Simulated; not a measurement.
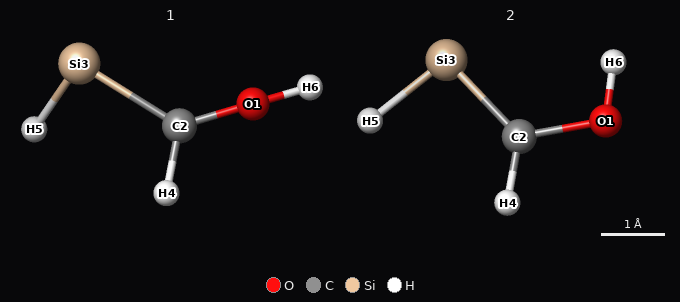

Two geometries of CH₃OSi (charge −1), drawn at one scale. One is the start of a relaxation, the other its converged end. Style: ball-and-stick. Shown at a tilt.

The calculation used an electronic-structure code, RKS PBE-D4/def2-SVPD. (force threshold 0.03 eV/Å; at most 250 steps)

Question: Which of the two is the end point?

Answer: Structure 2 is the relaxed one. The largest move after the best rigid fit is that of H6, 0.71 Å. By element the largest moves are H 0.71 Å, Si 0.63 Å, O 0.36 Å, C 0.19 Å. Near-neighbour distances that change, for instance: O1–C2 1.227 → 1.421 Å, C2–Si3 1.900 → 1.793 Å, Si3–H5 1.528 → 1.561 Å, C2–H4 1.136 → 1.108 Å. Bond angles that change, for instance: C2–O1–H6 167.4° → 104.8°, Si3–C2–H4 111.8° → 128.3°, O1–C2–H4 116.3° → 107.5°. Among other motions, groups turn about C2–Si3 by about 40°. Over 12 geometry steps the energy falls by 60.3 kcal/mol. Largest force component: 5.9 eV/Å at the start, 0.0047 eV/Å at the end.

Run time: the run behind this (6 atoms in its input) took 17 s of wall time on 2 threads of Arm Neoverse V1. Command: `dft run in.yaml --threads 2 --pin off --events-out ev --progress --plain --max-ram 4352MiB`. The host was shared with other jobs. The program was a development build.
